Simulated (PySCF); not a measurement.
C7H9NOSi (SMILES C=C1C=C(C(=O)[SiH2]N)C1=C)

```xyz
19

C    -3.4691    0.2635   -0.9401
C    -2.1979    0.0842   -0.6134
C    -0.9344    0.7798   -0.8736
C    -0.2089   -0.1164   -0.1431
C     1.2050   -0.2343    0.1688
O     1.6354   -1.1151    0.8978
Si    2.4096    1.0301   -0.6327
N     3.8659    0.7170    0.2029
C    -1.4219   -0.9107    0.1891
C    -1.6874   -2.0037    0.8788
H    -4.2362   -0.4132   -0.6051
H    -3.7821    1.0939   -1.5513
H    -0.6904    1.6675   -1.4268
H     2.4036    0.7900   -2.0840
H     1.9770    2.4016   -0.3575
H     4.7556    1.0739   -0.0985
H     3.9598   -0.1637    0.6845
H    -0.9031   -2.5482    1.3761
H    -2.6904   -2.3869    0.9660
```

Geometry: GFN2-xTB.

These are results of PySCF 2.14.0, PBE0/pcSseg-1, SCF density, gas phase, non-relativistic, not measurements.

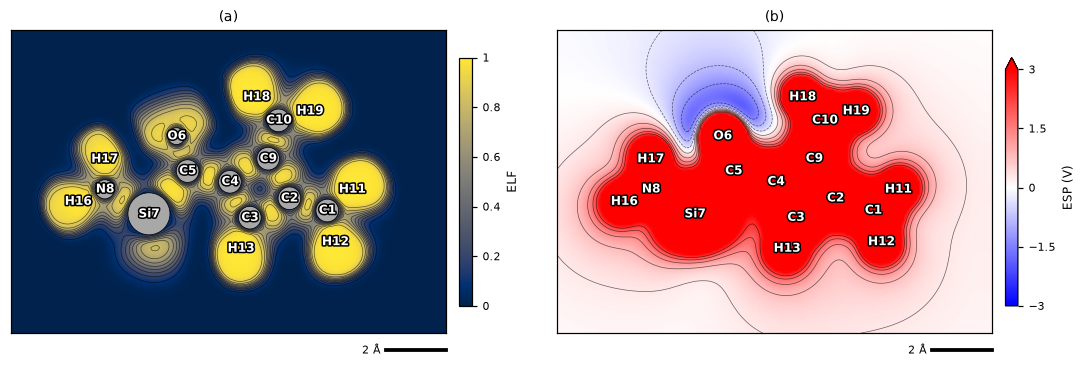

Figure 1. (a) electron localisation function; (b) electrostatic potential on the plane of atoms C9, C10 and H19. Grey discs cover the atomic cores in the ELF map.

Q: Interpret the plot.

A:
- The plane passes through C, O, Si, N and H nuclei.
- C–O (1.22 Å): the ELF peaks at about 0.85 between the atoms: a multiple bond.
- C–C (1.32 Å): the ELF peaks at about 0.95 between the atoms: a short, multiple covalent bond.
- Si–N (1.71 Å): the ELF peaks at about 0.90 between the atoms, as expected for a shared but strongly polarised pair.
- C–Si (1.92 Å): the ELF peaks at about 1 between the atoms (localised, covalent bonding).
- N–H (1.00 Å): the ELF climbs to about 1 towards the hydrogen, as it does in any bond to H (an ordinary covalent bond to hydrogen).
- The ELF also peaks beside O6, away from the bonds: lone-pair regions.
- In this plane, outside the dense part of the molecule, the potential is most negative (−1.9 V) near O6.

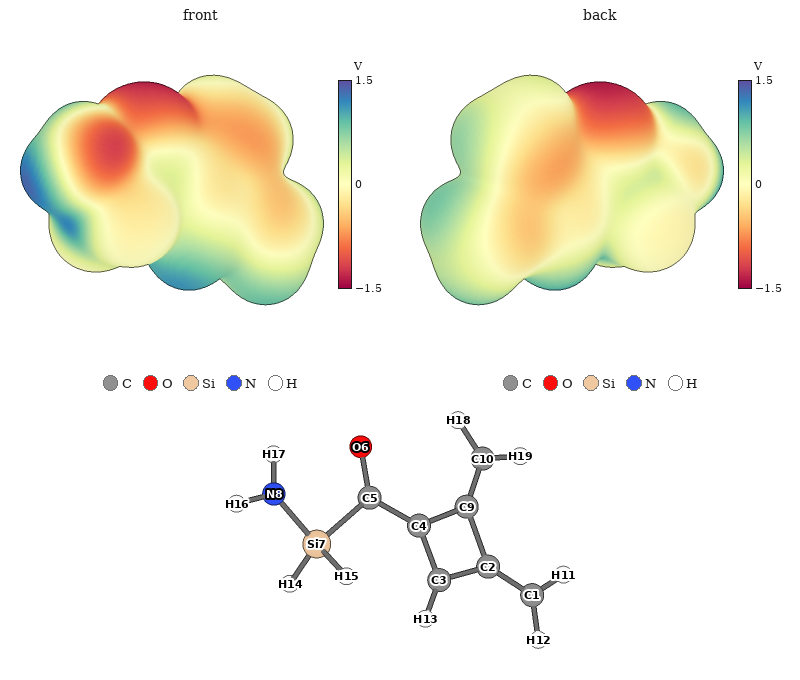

Figure 2. The molecular electrostatic potential painted on the density surface at 0.001 e/bohr³, seen from the front and from behind; red is negative and blue positive. The bare structure is drawn below in the same view.

Q: Where is the surface potential most negative and most positive?

A: The most negative region (about −1.3 V) lies over O6, the most positive (about +1.3 V) over H16. O6 is a likely acceptor of a hydrogen bond.

Q: How polar is the molecule by this calculation?

A: Its dipole moment is 2.30 D.

Timing: the PBE0/pcSseg-1 NMR shielding run behind this (19 atoms in its input) took 79 s of wall time on one thread of Arm Neoverse V1, with a peak memory of 1.1 GiB. The host was shared, so the time is rough.
